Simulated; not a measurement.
**Single-point calculation of Ti24Bi2O46 (part 1 of 2)**

- system: Ti24Bi2O46 (defect cell, 72 atoms in the cell)
- method: DFT, HSE06, PAW, plane waves (unnamed code)

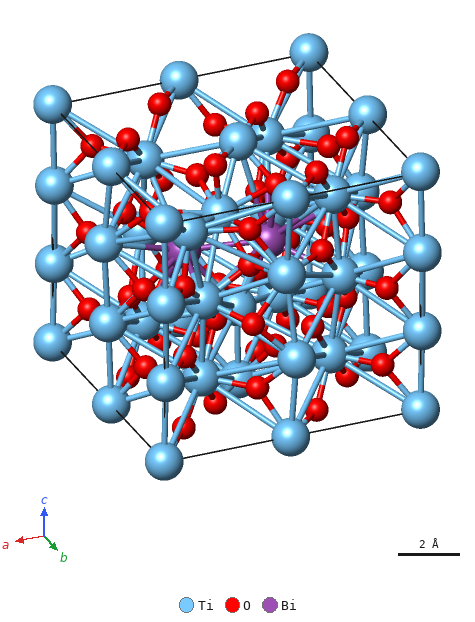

Figure 1. The structure as given in the input (ball-and-stick view of the cell of the calculation, seen at an oblique angle).

## Input file
```yaml
crystal:
  lattice:
    - [9.182828, 0.000000, 0.000000]
    - [0.000000, 9.182828, 0.000000]
    - [0.000000, 0.000000, 8.816612]
  atoms:
    - { symbol: Ti, position: [0.004240, 0.006415, 0.007398] }
    - { symbol: Ti, position: [0.988232, 0.983904, 0.323139] }
    - { symbol: Ti, position: [0.001753, 0.017087, 0.671684] }
    - { symbol: Ti, position: [0.991084, 0.502567, 0.992058] }
    - { symbol: Ti, position: [0.998021, 0.490488, 0.329569] }
    - { symbol: Ti, position: [0.012730, 0.484591, 0.664565] }
    - { symbol: Ti, position: [0.506721, 0.996988, 0.996193] }
    - { symbol: Ti, position: [0.481649, 0.993679, 0.316969] }
    - { symbol: Ti, position: [0.505858, 0.960009, 0.660302] }
    - { symbol: Ti, position: [0.490382, 0.488708, 0.981480] }
    - { symbol: Ti, position: [0.492710, 0.484834, 0.284186] }
    - { symbol: Ti, position: [0.625317, 0.634207, 0.781401] }
    - { symbol: Ti, position: [0.235446, 0.248066, 0.164140] }
    - { symbol: Ti, position: [0.253760, 0.225711, 0.493965] }
    - { symbol: Ti, position: [0.271258, 0.236849, 0.829106] }
    - { symbol: Ti, position: [0.245295, 0.747729, 0.163247] }
    - { symbol: Ti, position: [0.211760, 0.766444, 0.496853] }
    - { symbol: Ti, position: [0.239092, 0.758879, 0.838558] }
    - { symbol: Ti, position: [0.759583, 0.253966, 0.167618] }
    - { symbol: Ti, position: [0.721073, 0.153095, 0.488979] }
    - { symbol: Ti, position: [0.746441, 0.244089, 0.838257] }
    - { symbol: Ti, position: [0.739333, 0.732995, 0.166423] }
    - { symbol: Ti, position: [0.741160, 0.757339, 0.502687] }
    - { symbol: Ti, position: [0.823530, 0.812667, 0.837805] }
    - { symbol: O, position: [0.150516, 0.152232, 0.990642] }
    - { symbol: O, position: [0.149042, 0.153758, 0.327278] }
    - { symbol: O, position: [0.150444, 0.153197, 0.670373] }
    - { symbol: O, position: [0.138808, 0.657130, 0.004584] }
    - { symbol: O, position: [0.142720, 0.652190, 0.333442] }
    - { symbol: O, position: [0.136055, 0.656149, 0.667680] }
    - { symbol: O, position: [0.647748, 0.146230, 0.000255] }
    - { symbol: O, position: [0.625324, 0.162982, 0.306717] }
    - { symbol: O, position: [0.635551, 0.144273, 0.678608] }
    - { symbol: O, position: [0.650193, 0.651249, 0.998562] }
    - { symbol: O, position: [0.642720, 0.634299, 0.340103] }
    - { symbol: O, position: [0.559036, 0.750875, 0.608021] }
    - { symbol: O, position: [0.351426, 0.339373, 0.995034] }
    - { symbol: O, position: [0.352731, 0.340007, 0.331586] }
    - { symbol: O, position: [0.349327, 0.334080, 0.660786] }
    - { symbol: O, position: [0.340615, 0.847760, 0.999553] }
    - { symbol: O, position: [0.349415, 0.832578, 0.343703] }
    - { symbol: O, position: [0.323490, 0.856711, 0.669665] }
    - { symbol: O, position: [0.855379, 0.339708, 0.995048] }
    - { symbol: O, position: [0.848838, 0.339492, 0.332172] }
    - { symbol: O, position: [0.865004, 0.331157, 0.684905] }
    - { symbol: O, position: [0.860319, 0.851316, 0.040346] }
    - { symbol: O, position: [0.850498, 0.838879, 0.330876] }
    - { symbol: O, position: [0.863647, 0.857021, 0.635665] }
    - { symbol: O, position: [0.101274, 0.402558, 0.159744] }
    - { symbol: O, position: [0.107440, 0.400643, 0.499729] }
    - { symbol: O, position: [0.103444, 0.410608, 0.837449] }
    - { symbol: O, position: [0.110197, 0.910043, 0.169852] }
    - { symbol: O, position: [0.099790, 0.923632, 0.497829] }
    - { symbol: O, position: [0.071007, 0.888636, 0.834301] }
    - { symbol: O, position: [0.609232, 0.400780, 0.145827] }
    - { symbol: O, position: [0.617006, 0.412433, 0.829548] }
    - { symbol: O, position: [0.590426, 0.891056, 0.169086] }
    - { symbol: O, position: [0.634627, 0.954838, 0.477992] }
    - { symbol: O, position: [0.617787, 0.885066, 0.839674] }
    - { symbol: O, position: [0.392203, 0.089007, 0.157391] }
    - { symbol: O, position: [0.396823, 0.082452, 0.500661] }
    - { symbol: O, position: [0.403161, 0.080899, 0.828197] }
    - { symbol: O, position: [0.392281, 0.597308, 0.155696] }
    - { symbol: O, position: [0.396313, 0.611990, 0.841491] }
    - { symbol: O, position: [0.902338, 0.101581, 0.170785] }
    - { symbol: O, position: [0.907802, 0.100178, 0.493900] }
    - { symbol: O, position: [0.877169, 0.070307, 0.837100] }
    - { symbol: O, position: [0.893585, 0.586434, 0.169099] }
    - { symbol: O, position: [0.899964, 0.585292, 0.496535] }
    - { symbol: O, position: [0.881648, 0.604231, 0.827248] }
    - { symbol: Bi, position: [0.687643, 0.446898, 0.546113] }
    - { symbol: Bi, position: [0.397004, 0.549051, 0.577521] }
  symmetry: { detect: false }
kpoints:
  mp_grid: { grid: [1, 1, 1], shift: [0.25, 0.25, 0.25] }
hamiltonian:
  xc: hse06
scf:
  occupations: { method: fermi_dirac, width: 0.01 }
output:
  forces: true
  eigenvalues: true
  populations: true
  eigenstates: { kpoints: [[0.25, 0.25, 0.25]], e_range: [-6.0, 6.0], localisation: true }
```

Hardware: 8 threads of Arm Neoverse-V1, 16 GiB of memory available, shared host.

Launched with:
```bash
dft run in.yaml --threads 8 --pin off --max-ram 15200MiB --runs-dir r --events-out ev --progress --plain
```

## Log
```
Pseudopotentials: kind: paw
Functional definition: HSE06
  parameter a = 0.25
  parameter omega = 0.11/bohr
  exchange = pbe_x - a*pbe_x_sr(omega) + a*exact_x_sr(omega)
  correlation = pbe_c
Crystal: 72 atoms, lattice volume = 743.455 Å³
Basis set: ecut = 420 eV, 14577 PW (Γ), exchange–correlation on 128×128×120 points (8 copies of the dense FFT grid, shifted against one another)
Bands: 369, of which v1, the nominal top of the filled ones, is band 297 counted from 1 (296 counted from 0)
Symmetry: 1 space group operations
k-points: 1
Non-local potential: Ti, projectors of the file, l = 0: 3, l = 1: 2, l = 2: 3, l = 3: 1
Non-local potential: O, projectors of the file, l = 0: 2, l = 1: 2, l = 2: 1
Non-local potential: Bi, projectors of the file, l = 0: 2, l = 1: 2, l = 2: 2, l = 3: 2
PAW form: soft (Blöchl's): semilocal exchange-correlation on the pseudo side does not see the compensation charge
PAW frozen core: Ti, regenerated for the run's functional, and the local potential with it (the file was generated under x = pbe(κ = 0.804, μ = 0.2195149727645171), c = pbe(β = 0.06672455060314922))
PAW frozen core: O, regenerated for the run's functional, and the local potential with it (the file was generated under x = pbe(κ = 0.804, μ = 0.2195149727645171), c = pbe(β = 0.06672455060314922))
PAW frozen core: Bi, regenerated for the run's functional, and the local potential with it (the file was generated under x = pbe(κ = 0.804, μ = 0.2195149727645171), c = pbe(β = 0.06672455060314922))
PAW one-centre angular grid: Ti, 590 points (default); XC on 64 Gauss nodes
PAW one-centre angular grid: O, 110 points (default); XC on 96 Gauss nodes
PAW one-centre angular grid: Bi, 590 points (default); XC on 64 Gauss nodes
Initial density: superposition of atomic densities (neutral atoms: chi_scale 0, normalization atom), corrected by the library's trained network
Initial wavefunctions: pseudopotential atomic-orbital guess
Functional: x = pbe(κ = 0.804, μ = 0.2195149727645171), c = pbe(β = 0.06672455060314922), warm-up for x = pbe(κ = 0.804, μ = 0.2195149727645171) + 0.25 (exact − pbe) at short range (hse, ω = 0.20786987370883472 Å⁻¹), c = pbe(β = 0.06672455060314922); HSE06 as pw.x's `hse` composes it (authors' and Libxc's form: `xc: wpbeh`)
SCF iter   1: F=—  HF=-110970.734516 eV  |F-HF|=—  |Δ(HF+E_count)|=         —  Δρ=1.29e-2  dr2=3.33e0  ethr=1.77e-3  ⟨swp⟩=6.0  Hψ=1506  notcnv=0
preconditioner: auto → none  [insulator: Δε(μ)=0.195 eV  Ē_g=10.590 eV  σ=0.010 eV  W_gap=1.00  n_scr=234 (ndim 8)  ℏωp=27.3 eV  f_vac=0.013  D(μ)=0.02/eV (n_scr^D=0)]
SCF iter   2: F=—  HF=-110977.737235 eV  |F-HF|=—  |Δ(HF+E_count)|=    7.00e0  Δρ=6.42e-2  dr2=1.14e2  ethr=5.61e-4  ⟨swp⟩=8.0  Hψ=1293  notcnv=0  defer=9  recentre
SCF iter   3: F=—  HF=-110970.569207 eV  |F-HF|=—  |Δ(HF+E_count)|=    7.17e0  Δρ=9.46e-3  dr2=1.82e0  ethr=5.61e-4  ⟨swp⟩=7.0  Hψ=1278  notcnv=0
SCF iter   4: F=—  HF=-110970.404465 eV  |F-HF|=—  |Δ(HF+E_count)|=   1.65e-1  Δρ=6.53e-3  dr2=5.80e-1  ethr=3.07e-4  ⟨swp⟩=4.0  Hψ=749  notcnv=0
SCF iter   5: F=—  HF=-110970.433343 eV  |F-HF|=—  |Δ(HF+E_count)|=   2.89e-2  Δρ=8.91e-3  dr2=1.64e0  ethr=9.77e-5  ⟨swp⟩=6.0  Hψ=861  notcnv=0  recentre
SCF iter   6: F=—  HF=-110970.353465 eV  |F-HF|=—  |Δ(HF+E_count)|=   7.99e-2  Δρ=3.84e-3  dr2=1.35e-1  ethr=9.77e-5  ⟨swp⟩=6.0  Hψ=834  notcnv=0  defer=4
SCF iter   7: F=—  HF=-110970.375469 eV  |F-HF|=—  |Δ(HF+E_count)|=   2.20e-2  Δρ=3.99e-3  dr2=3.25e-1  ethr=2.27e-5  ⟨swp⟩=8.0  Hψ=1093  notcnv=0  defer=4  recentre
SCF iter   8: F=—  HF=-110970.357265 eV  |F-HF|=—  |Δ(HF+E_count)|=   1.82e-2  Δρ=3.29e-3  dr2=1.54e-1  ethr=2.27e-5  ⟨swp⟩=7.0  Hψ=985  notcnv=0  defer=3
SCF iter   9: F=—  HF=-110970.350554 eV  |F-HF|=—  |Δ(HF+E_count)|=   6.71e-3  Δρ=1.94e-3  dr2=5.50e-2  ethr=2.27e-5  ⟨swp⟩=5.0  Hψ=752  notcnv=0
SCF iter  10: F=—  HF=-110970.348854 eV  |F-HF|=—  |Δ(HF+E_count)|=   1.70e-3  Δρ=9.75e-4  dr2=1.28e-2  ethr=9.25e-6  ⟨swp⟩=6.0  Hψ=766  notcnv=0  defer=1
SCF iter  11: F=—  HF=-110970.348273 eV  |F-HF|=—  |Δ(HF+E_count)|=   5.81e-4  Δρ=4.93e-4  dr2=2.01e-3  ethr=2.15e-6  ⟨swp⟩=20.0  Hψ=873  notcnv=1  defer=1
SCF iter  12: F=—  HF=-110970.348262 eV  |F-HF|=—  |Δ(HF+E_count)|=   1.08e-5  Δρ=3.31e-4  dr2=8.21e-4  ethr=3.38e-7  ⟨swp⟩=8.0  Hψ=815  notcnv=0  defer=2
SCF iter  13: F=—  HF=-110970.348254 eV  |F-HF|=—  |Δ(HF+E_count)|=   8.39e-6  Δρ=2.31e-4  dr2=6.21e-4  ethr=1.38e-7  ⟨swp⟩=6.0  Hψ=718  notcnv=0  defer=1
SCF iter  14: F=—  HF=-110970.348240 eV  |F-HF|=—  |Δ(HF+E_count)|=   1.35e-5  Δρ=1.69e-4  dr2=3.27e-4  ethr=1.05e-7  ⟨swp⟩=4.0  Hψ=671  notcnv=0  defer=1
SCF iter  15: F=—  HF=-110970.348223 eV  |F-HF|=—  |Δ(HF+E_count)|=   1.73e-5  Δρ=8.39e-5  dr2=6.13e-5  ethr=5.51e-8  ⟨swp⟩=5.0  Hψ=677  notcnv=0  defer=1
SCF iter  16: F=—  HF=-110970.348222 eV  |F-HF|=—  |Δ(HF+E_count)|=   6.20e-7  Δρ=4.81e-5  dr2=7.60e-6  ethr=1.03e-8  ⟨swp⟩=5.0  Hψ=678  notcnv=0  defer=1
SCF iter  17: F=—  HF=-110970.348223 eV  |F-HF|=—  |Δ(HF+E_count)|=   6.03e-7  Δρ=3.59e-5  dr2=1.36e-5  ethr=1.28e-9  ⟨swp⟩=6.0  Hψ=824  notcnv=0  defer=1
SCF iter  18: F=—  HF=-110970.348222 eV  |F-HF|=—  |Δ(HF+E_count)|=   9.19e-7  Δρ=1.63e-5  dr2=1.22e-6  ethr=1.28e-9  ⟨swp⟩=4.0  Hψ=676  notcnv=0  defer=1
SCF iter  19: F=-110970.348221 eV  HF=-110970.348222 eV  |F-HF|=6.64e-7  |Δ(HF+E_count)|=   8.84e-8  Δρ=1.02e-5  dr2=8.32e-7  ethr=2.06e-10  ⟨swp⟩=6.0  Hψ=797  notcnv=0  defer=1
SCF 1 stopped early in 19 iterations: F = -110970.348221 eV  dr2 = 8.32e-7
Initial density: handed on by an earlier stage of this run
Initial wavefunctions: those handed on with the density
Functional: x = pbe(κ = 0.804, μ = 0.2195149727645171) + 0.25 (exact − pbe) at short range (hse, ω = 0.20786987370883472 Å⁻¹), c = pbe(β = 0.06672455060314922); HSE06 as pw.x's `hse` composes it (authors' and Libxc's form: `xc: wpbeh`)
Exchange kernel: α = 0.2500, screened, ω = 0.2079 Å⁻¹, Wigner–Seitz truncation, v(0) = 853.4098 eV·Å³, q-mesh 1×1×1, nearest image of the exchange supercell L = 8.82 Å, pair-density grid 45×45×45, without the augmentation charges, whose exchange is taken in its separable form (sized by the pseudopotential files, 64×64×60 at the most), smooth part of the exchange summed in real space on grids 42×52
Frozen-core exchange: fock
preconditioner: auto → none  [insulator: Δε(μ)=0.400 eV  Ē_g=13.482 eV  σ=0.010 eV  W_gap=1.00  n_scr=234 (ndim 8)  ℏωp=27.3 eV  f_vac=0.014  D(μ)=0.00/eV (n_scr^D=0)]
hybrid outer 1: dexx = +6.999e-1 eV, tail = 1.35e-3 eV
preconditioner: auto → none  [insulator: Δε(μ)=0.349 eV  Ē_g=12.809 eV  σ=0.010 eV  W_gap=1.00  n_scr=234 (ndim 8)  ℏωp=27.3 eV  f_vac=0.015  D(μ)=0.00/eV (n_scr^D=0)]
SCF iter   4: F=—  HF=-110959.377511 eV  |F-HF|=—  |Δ(HF+E_count)|=   1.79e-5  Δρ=9.13e-5  dr2=2.05e-4  ethr=1.41e-8  ⟨swp⟩=7.0  Hψ=840  notcnv=0  defer=1
SCF iter   5: F=—  HF=-110959.377504 eV  |F-HF|=—  |Δ(HF+E_count)|=   6.54e-6  Δρ=4.64e-5  dr2=3.53e-5  ethr=1.41e-8  ⟨swp⟩=8.0  Hψ=728  notcnv=0  defer=2
SCF iter   6: F=—  HF=-110959.377503 eV  |F-HF|=—  |Δ(HF+E_count)|=   7.61e-7  Δρ=2.77e-5  dr2=8.68e-6  ethr=5.25e-9  ⟨swp⟩=10.0  Hψ=787  notcnv=0  defer=2
SCF iter   7: F=—  HF=-110959.377504 eV  |F-HF|=—  |Δ(HF+E_count)|=   3.74e-7  Δρ=1.53e-5  dr2=1.40e-6  ethr=1.26e-9  ⟨swp⟩=8.0  Hψ=870  notcnv=0  defer=3
SCF iter   8: F=—  HF=-110959.377504 eV  |F-HF|=—  |Δ(HF+E_count)|=   1.92e-7  Δρ=9.20e-6  dr2=7.53e-7  ethr=2.06e-10  ⟨swp⟩=6.0  Hψ=1045  notcnv=0  defer=12
SCF iter   9: F=—  HF=-110959.377504 eV  |F-HF|=—  |Δ(HF+E_count)|=   7.68e-8  Δρ=5.24e-6  dr2=1.03e-7  ethr=1.17e-10  ⟨swp⟩=13.0  Hψ=869  notcnv=0  defer=2
SCF iter  10: F=—  HF=-110959.377504 eV  |F-HF|=—  |Δ(HF+E_count)|=   1.34e-8  Δρ=3.26e-6  dr2=8.49e-8  ethr=1.55e-11  ⟨swp⟩=9.0  Hψ=1052  notcnv=0  defer=10
SCF iter  11: F=—  HF=-110959.377504 eV  |F-HF|=—  |Δ(HF+E_count)|=  7.28e-11  Δρ=1.57e-6  dr2=1.94e-8  ethr=1.27e-11  ⟨swp⟩=7.0  Hψ=848  notcnv=0  defer=12
SCF iter  12: F=-110959.377504 eV  HF=-110959.377504 eV  |F-HF|=1.11e-8  |Δ(HF+E_count)|=  4.07e-10  Δρ=9.57e-7  dr2=1.36e-8  ethr=4.79e-12 (applied; sched 2.82e-12)  ⟨swp⟩=6.0  Hψ=822  notcnv=0  defer=22
SCF 3 converged in 12 iterations: F = -110959.377504 eV  dr2 = 1.36e-8
  Residual-converged pass: ⟨swp⟩=3.0  Hψ=729  notcnv=0  max |occ|·‖R‖ = 2.2e-6 eV (tolerance 2.4e-6 eV)  dr2=1.51e-8  dr2_onsite=8.57e-10  max |Δocc| = 2.2e-16
  greatest PAW one-centre occupation: 1.000 electrons in one spin orbital (limit 2), on the Ti atom at site 18 (counted from 0), in its partial waves of l = 0
hybrid outer 2: dexx = +2.368e-4 eV, tail = 3.66e-7 eV, Δε = 5.86e-3 eV (about 1.15e-4 eV left of the loop's levels), ΔF = 2.78e-2 eV/Å (tail 2.08e-3)
```
